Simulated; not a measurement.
# Rb on Ir(111): the work function

The potential energy of an electron, averaged over planes parallel to the surface, for a clean slab of Ir(111) and one with Rb on its upper face (PBE). Zero is each slab's Fermi level.

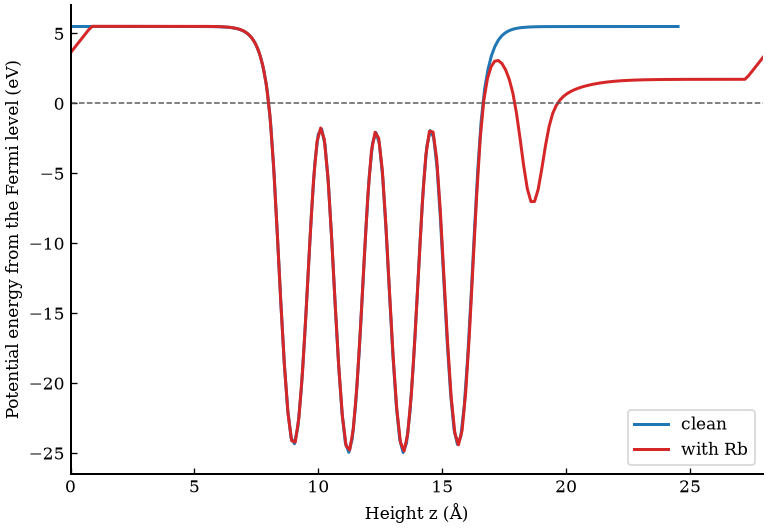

There is one Rb atom to 25.5 Å² of surface. Rb lowers the work function of the covered face from 5.50 to 1.72 eV; the bare lower face of the same slab stays at 5.51 eV. A drop means that the layer carries a dipole with its positive end outwards, of 0.53 e Å for each adsorbate. The slopes at the cell's edges are the counter-step of the dipole correction.

Values given without a source come from calculations.

Wall times of the underlying runs (PBE, cutoff 420 eV), all on 4 threads of Arm Neoverse V1, shared host:

| run | formula | atoms | k-mesh | wall time |
| --- | --- | --- | --- | --- |
| relaxation of atoms | Ir | 4 | 13×13×1 | 10 s |
| relaxation of atoms and DOS | RbIr16 | 17 | 7×7×1 | 4 min |
